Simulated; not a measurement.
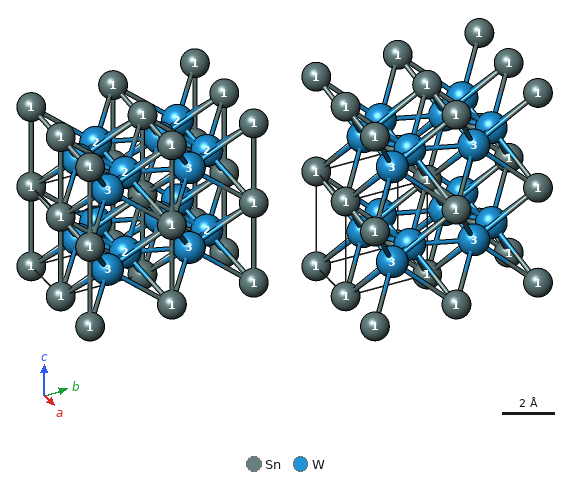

Two geometries of solid SnW2 (a generated structure, set up in P6/mmm) (coarse preliminary run), drawn at one scale. One is the start of a relaxation, the other its converged end. A ball-and-stick model of the cell of the calculation, repeated 2 × 2 × 2 with one cell outlined, seen slightly off an axis.

Theory: DFT PBE, scalar-relativistic, plane waves, PAW. Set-up: plane-wave cutoff 420 eV; k-point mesh 6 × 6 × 4; occupations gaussian; smearing width 0.1 eV; no spin polarisation; cell and atoms relaxed; force threshold 0.04 eV/Å; at most 70 steps.

Which one is relaxed?

The left one is the relaxed one. The energy falls by 257 meV per atom in 4 accepted moves (5 points after the start). All forces vanish by symmetry, so only the cell relaxes. The pressure goes from −10.71 to 0.04 GPa. At 1 point the geometry stayed and the basis and grid were re-selected for the new cell (energy shift of 0.7 meV per atom at most each time). The atoms keep their places relative to the cell (all moves are under 0.005 Å). The drawn cell changes as follows: a = b 4.481 → 4.495 Å (+0.3 %), c 3.842 → 3.227 Å (−16.0 %); the volume changes by −15.5 %. Near-neighbour distances that change, for instance: Sn1–Sn1 3.842 → 3.227 Å, W2–W2 3.842 → 3.227 Å, Sn1–W2 3.222 → 3.056 Å, W2–W3 2.587 → 2.595 Å. The space group stays P6/mmm (No. 191). Cost: 15 s on 1 thread of Arm Neoverse V1, with other jobs on the host, peak memory 0.35 GiB.

Limits of the set-up: the k-point mesh is coarse for a cell with partly filled bands.
